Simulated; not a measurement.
# Single-point calculation, with input and output: MoTe2

- system: MoTe2 (slab, 3 atoms in the cell)
- method: DFT PBE, scalar-relativistic, plane waves, PAW, no spin polarisation

Figures and captions count atoms from 1; the log counts them from 0 in places.

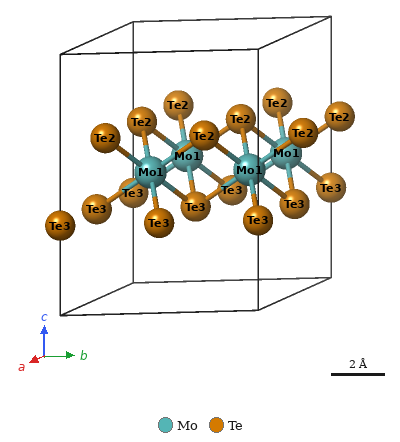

The structure as given in the input (ball-and-stick view of the 2 × 2 repeat of the cell, with the vacuum cut short, seen slightly off an axis; bonded neighbours outside the cell are drawn too; atoms are numbered from 1 in the order of the input). An atom can appear more than once, as a periodic image. Near neighbours in the periodic cell (some may lie outside the picture): Mo has 6 Te at 2.72 Å; Te has 3 Mo at 2.72 Å.

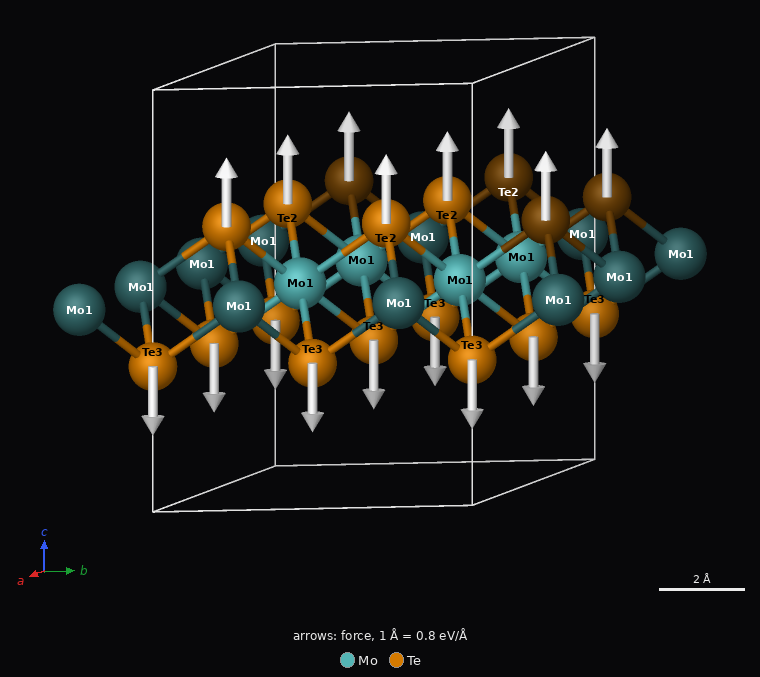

Forces on the atoms as white arrows (ball-and-stick view of the 2 × 2 repeat of the cell, with the vacuum cut short, seen slightly off an axis; neighbours outside the cell are drawn fainter; atoms are numbered from 1 in the order of the input). The largest act on Te2, Te3 (1.34 eV/Å). The geometry is not a stationary point of this energy.

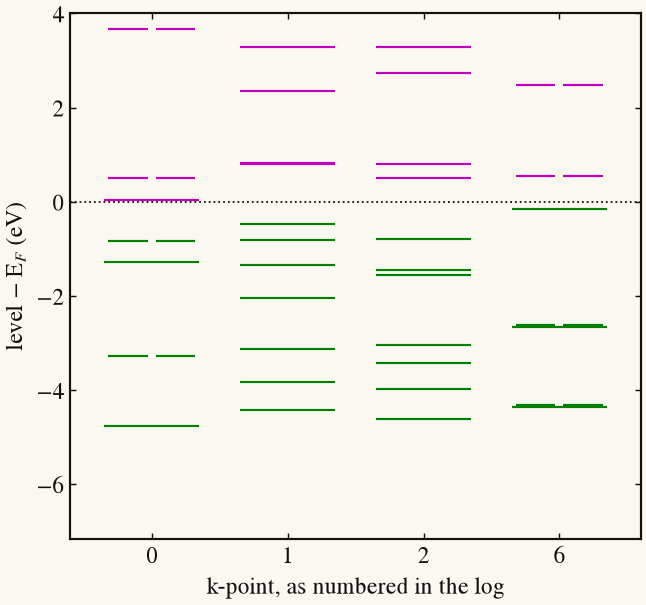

Kohn–Sham levels near the Fermi level (dotted) at the few k-points that the log prints; levels within 0.02 eV of each other stand side by side. The system is metallic on the full mesh.

The input and output of the run follow.

## Input file
```yaml
crystal:
  lattice:
    - [3.828996, 0.0, 0.0]
    - [-1.914498, 3.316008, 0.0]
    - [0.0, 0.0, 18.0]
  atoms:
    - { symbol: Mo, position: [0.33333333, 0.66666667, 0.5] }
    - { symbol: Te, position: [0.66666667, 0.33333333, 0.58761964] }
    - { symbol: Te, position: [0.0, 0.0, 0.41238036] }
  periodic: [true, true, false]
basis:
  ecutwfc: 420
kpoints:
  mp_grid: { grid: [6, 6, 1] }
hamiltonian:
  xc: pbe
scf:
  occupations: { method: gaussian, width: 0.1 }
output:
  forces: true
  stress: true
  eigenvalues: true
```

Run as:
```bash
dft run input.yaml --threads 4 --pin off --max-ram 11264MiB --backend cpu --events-out ev --progress --plain --runs-dir out
```

## The program's output
```
Warning: crystal.periodic: the lattice vector that does not repeat stood 0.000° off the slab's normal, 18.000 Å along it as the deck builds it. The run solves the slab on a vector along the normal, 30.109 Å long, with every atom where it was (on the deck's vector they left 14.85 Å outside them, and the widest stretch free of ions among them is 1.58 Å). A fractional position that the run reports is one of the run's cell, which starts as this one, and not of the deck's: it goes into a deck with that cell's vectors. The slab on that cell runs as it stands in a deck that lists each atom with its symbol and moment, types crystal.periodic and leaves out crystal.checkpoint, crystal.saddle_side, crystal.structure_sha256, crystal.space_group, crystal.setting, crystal.reduce_to_primitive, crystal.supercell, crystal.defects and each atom's wyckoff. Where those keys changed the vectors of the plane, lay the indices of each lattice_plane and lattice_line anew on these rows. Along the normal they count this vector already. An outside_sphere can name other atoms there (type this run's as sites). In the order of the run's atom list the slab is: crystal.lattice: [[3.828996, 0.0, 0.0], [-1.914498, 3.316008, 0.0], [0.0, -0.0, 30.108614080000002]]; position: [0.33333333, 0.66666667, 0.298917777353902]; position: [0.66666667, 0.3333333299999999, 0.35129991343660005]; position: [0.0, 0.0, 0.24653564127120392];
crystal.periodic: the lattice vector that does not repeat stood 0.000° off the slab's normal, 18.000 Å along it as the deck builds it. The run solves the slab on a vector along the normal, 30.109 Å long, with every atom where it was (on the deck's vector they left 14.85 Å outside them, and the widest stretch free of ions among them is 1.58 Å). A fractional position that the run reports is one of the run's cell, which starts as this one, and not of the deck's: it goes into a deck with that cell's vectors. The slab on that cell runs as it stands in a deck that lists each atom with its symbol and moment, types crystal.periodic and leaves out crystal.checkpoint, crystal.saddle_side, crystal.structure_sha256, crystal.space_group, crystal.setting, crystal.reduce_to_primitive, crystal.supercell, crystal.defects and each atom's wyckoff. Where those keys changed the vectors of the plane, lay the indices of each lattice_plane and lattice_line anew on these rows. Along the normal they count this vector already. An outside_sphere can name other atoms there (type this run's as sites). In the order of the run's atom list the slab is: crystal.lattice: [[3.828996, 0.0, 0.0], [-1.914498, 3.316008, 0.0], [0.0, -0.0, 30.108614080000002]]; position: [0.33333333, 0.66666667, 0.298917777353902]; position: [0.66666667, 0.3333333299999999, 0.35129991343660005]; position: [0.0, 0.0, 0.24653564127120392];
Engine: dft, x86_64-unknown-linux-gnu
Pseudopotentials: kind: paw
Pseudopotential: Mo, paw, valence charge 14, recommended cutoff 420 eV (normal), Mo.paw
Pseudopotential: Te, paw, valence charge 16, recommended cutoff 420 eV (normal), Te.paw
Functional definition: PBE
  parameter kappa = 0.804
  parameter beta = 0.06672455060314922
  exchange = pbe_x(kappa = kappa, mu = beta*pi^2/3)
  correlation = pbe_c(beta = beta)
Crystal: 3 atoms, lattice volume = 382.289 Å³
Basis set: ecut = 420 eV, 7469 PW (Γ), exchange–correlation on 54×54×432 points (8 copies of the dense FFT grid, shifted against one another)
Bands: 28, of which v1, the nominal top of the filled ones, is band 23 counted from 1 (22 counted from 0)
Symmetry: 12 space group operations
Space group: P-3m1 (ITA 164), of the structure as read, at distance tolerance 7.3e-5 Å
k-points: 7 of 36
Non-local potential: Mo, projectors of the file, l = 0: 3, l = 1: 2, l = 2: 2, l = 3: 1
Non-local potential: Te, projectors of the file, l = 0: 2, l = 1: 2, l = 2: 2, l = 3: 2
PAW form: soft (Blöchl's): semilocal exchange-correlation on the pseudo side does not see the compensation charge
PAW one-centre angular grid: Mo, 590 points (default); XC on 64 Gauss nodes
PAW one-centre angular grid: Te, 590 points (default); XC on 64 Gauss nodes
Initial density: superposition of atomic densities (neutral atoms: chi_scale 0, normalization atom), corrected by the library's trained network
Initial wavefunctions: pseudopotential atomic-orbital guess
Functional: x = pbe(κ = 0.804, μ = 0.2195149727645171), c = pbe(β = 0.06672455060314922)
SCF iter   1: F=—  HF=-18915.713307 eV  |F-HF|=—  |Δ(HF+E_count)|=         —  Δρ=4.08e-3  dr2=3.45e-2  ethr=1.77e-3  ⟨swp⟩=13.1  Hψ=1374  notcnv=0
preconditioner: auto → LDOS  [metal: Δε(μ)=0.065 eV  Ē_g=6.904 eV  σ=0.100 eV  W_gap=0.33  n_scr=36 (ndim 8)  ℏωp=8.1 eV  f_vac=0.761  D(μ)=1.16/eV (n_scr^D=6)  β→1.0]
SCF iter   2: F=—  HF=-18915.718725 eV  |F-HF|=—  |Δ(HF+E_count)|=   5.42e-3  Δρ=3.79e-3  dr2=3.87e-2  ethr=7.51e-5  ⟨swp⟩=3.0  Hψ=503  notcnv=0  defer=5
SCF iter   3: F=—  HF=-18915.708416 eV  |F-HF|=—  |Δ(HF+E_count)|=   1.03e-2  Δρ=5.55e-4  dr2=1.33e-3  ethr=7.51e-5  ⟨swp⟩=3.1  Hψ=405  notcnv=0  defer=5
SCF iter   4: F=—  HF=-18915.708018 eV  |F-HF|=—  |Δ(HF+E_count)|=   3.98e-4  Δρ=1.33e-4  dr2=1.33e-4  ethr=2.89e-6  ⟨swp⟩=4.0  Hψ=479  notcnv=0  defer=5
SCF iter   5: F=—  HF=-18915.707987 eV  |F-HF|=—  |Δ(HF+E_count)|=   3.03e-5  Δρ=3.04e-5  dr2=4.15e-6  ethr=2.90e-7  ⟨swp⟩=3.3  Hψ=427  notcnv=0  defer=5
SCF iter   6: F=—  HF=-18915.708068 eV  |F-HF|=—  |Δ(HF+E_count)|=   8.10e-5  Δρ=1.30e-5  dr2=1.34e-6  ethr=9.02e-9  ⟨swp⟩=3.1  Hψ=374  notcnv=0  defer=5
SCF iter   7: F=-18915.708069 eV  HF=-18915.708069 eV  |F-HF|=9.49e-8  |Δ(HF+E_count)|=   2.98e-7  Δρ=2.69e-6  dr2=2.10e-8  ethr=2.17e-10  ⟨swp⟩=14.3  Hψ=1252  notcnv=0
SCF 1 converged in 7 iterations: F = -18915.708069 eV  dr2 = 2.10e-8
  greatest PAW one-centre occupation: 0.998 electrons in one spin orbital (limit 2), on the Mo atom at site 0 (counted from 0), in its partial waves of l = 0
SCF converged after 7 iterations
Free energy (F): -18915.708069 eV
Harris-Foulkes:  -18915.708069 eV  (|F-HF|=9.49e-8)
Internal energy: -18915.700976 eV  (E = F + TS)
E sigma→0 (E₀):  -18915.704522 eV
Entropy (-TS):   -0.007093 eV (-2.364 meV/atom)
Fermi energy:    -4.701899 eV
--- Per-component energies (eV) ---
  E_band       = -1368.057112
  E_kinetic    = 802.252507
  E_local      = -92441.412773  (includes V_loc(G=0)·N_el)
  E_nonlocal   = -475.661348
  E_hartree    = 46044.166129
  E_xc         = -431.132726
  E_vxc        = -436.026967  (∫ρ·V_xc dr)
  E_paw        = -12527.199334  (= ΣΔE_a)
  E_vpaw       = -905.555208  (= ΣTr[D̂ρ^β])
  E_aug_tail   = -0.000317  (compensation charges beyond the density's cutoff)
  E_ewald      = 40113.286887
  E_smearing   = -0.007093  (= −TS)
  E_closure    = -0.000000  (closes the sum)
  Σ components = -18915.708069   (vs F -18915.708069, Δ=0.00e0)
--- Forces (eV/Å), atoms counted from 1 ---
  atom   1  Mo    -0.00000000     0.00000000     0.00000000
  atom   2  Te     0.00000000    -0.00000000     1.33510664
  atom   3  Te    -0.00000000     0.00000000    -1.33510664
  max |Σ_I F_I| component: 4.44e-16 eV/Å
--- 2D stress c σ (N/m, compression-positive) ---
       -0.994995       0.000000       0.000000
        0.000000      -0.994995       0.000000
        0.000000       0.000000       0.000000
  P = ½ c Tr σ = -0.9950 N/m
--- Band table (eV; the first three rows and the last of 7) ---
  k-point 0: bands = ["-65.8709", "-41.5497", "-41.5497", "-41.5233", "-41.5233", "-41.4676", "-41.4676", "-41.4626", "-41.4626", "-41.4314", "-41.4300", "-40.0052", "-40.0052", "-39.8229", "-17.2352", "-15.9480", "-9.4606", "-7.9722", "-7.9722", "-5.9724", "-5.5305", "-5.5305", "-4.6650", "-4.2010", "-4.2010", "-1.0234", "-1.0234", "-0.6419"]
  k-point 1: bands = ["-65.8702", "-41.5462", "-41.5431", "-41.5279", "-41.5215", "-41.4716", "-41.4709", "-41.4624", "-41.4608", "-41.4294", "-41.4291", "-40.0272", "-40.0081", "-39.8123", "-16.9302", "-15.8576", "-9.1172", "-8.5189", "-7.8321", "-6.7527", "-6.0460", "-5.5088", "-5.1724", "-3.9073", "-3.8735", "-2.3524", "-1.4134", "-0.1680"]
  k-point 2: bands = ["-65.8688", "-41.5389", "-41.5384", "-41.5290", "-41.5179", "-41.4775", "-41.4751", "-41.4624", "-41.4593", "-41.4271", "-41.4262", "-40.0716", "-40.0140", "-39.7911", "-16.1935", "-15.6608", "-9.3091", "-8.6694", "-8.1278", "-7.7378", "-6.2561", "-6.1473", "-5.4935", "-4.2020", "-3.9060", "-1.9647", "-1.4177", "-0.0540"]
  k-point 6: bands = ["-65.8678", "-41.5423", "-41.5246", "-41.5246", "-41.5182", "-41.4773", "-41.4773", "-41.4672", "-41.4628", "-41.4249", "-41.4249", "-40.0611", "-40.0611", "-39.7757", "-15.4890", "-15.4890", "-9.0676", "-9.0239", "-9.0239", "-7.3517", "-7.3088", "-7.3088", "-4.8652", "-4.1522", "-4.1522", "-2.2128", "-2.2128", "0.7598"]
```

## Summary

```json
{"quantity": "outcome", "value": "converged"}
{"quantity": "electrons treated", "value": "46"}
{"quantity": "free energy", "value": "−18915.7081 eV"}
{"quantity": "Fermi energy", "value": "−4.702 eV"}
{"quantity": "gap on the k-point mesh", "value": "none (metallic)"}
{"quantity": "largest force (length of the vector)", "value": "1.335 eV/Å"}
{"quantity": "hardware", "value": "4 threads of Intel Xeon @ 2.50GHz (Skylake/Cascade Lake), 32 GiB of memory available, shared host"}
{"quantity": "wall time", "value": "2.1 s (CPU time 7.2 s)"}
{"quantity": "peak memory", "value": "0.76 GiB"}
```
